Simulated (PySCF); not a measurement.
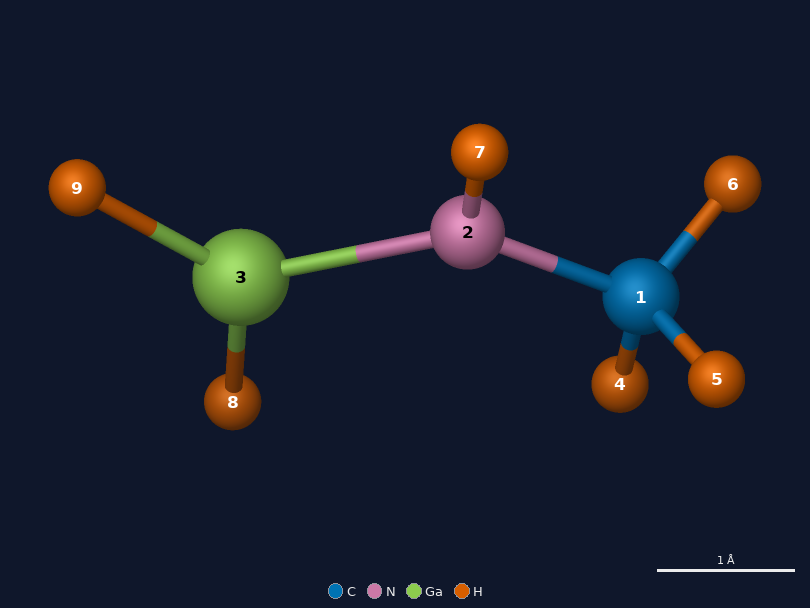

The view is orthographic, and the bar gives the scale. The geometry was computed by an optimisation with PBE0-D3(BJ)/def2-SVP. No frequency run is at hand to confirm it as a minimum.

Give an XYZ file in the frame of the picture: x to the right, y up, z towards the viewer, origin at the mean of the atomic positions.

```xyz
9
CH6GaN
C    1.27  -0.14  -0.04
N    0.00   0.33   0.46
Ga  -1.66   0.00  -0.21
H    1.11  -0.78  -0.92
H    1.82  -0.75   0.71
H    1.94   0.68  -0.35
H    0.09   0.91   1.28
H   -1.72  -0.91  -1.48
H   -2.85   0.65   0.56
```

The PBE0-D3(BJ)/def2-SVP geometry optimisation behind this (9 atoms in its input) took 16 s (wall time) on one thread of Arm Neoverse V1, with a peak memory of 0.37 GiB. The host was shared with other jobs, which can slow a run.
